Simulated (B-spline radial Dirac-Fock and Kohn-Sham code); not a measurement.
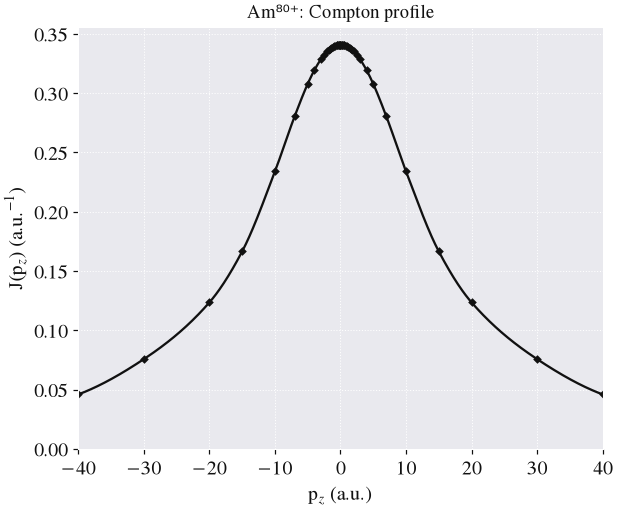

**Figure.** The total Compton profile J(pz). Species: Am⁸⁰⁺ in the configuration [Ne] 3s2 3p3. Method: the impulse approximation on the Dirac–Fock momentum density (average of configuration) (computed with a radial B-spline solver).

J(0) = 0.341 a.u.⁻¹; the profile falls to half at pz ≈ 15 a.u. and is 0.335 at 2 a.u. and 0.319 at 4 a.u. Its area over all pz is the number of electrons, 15.
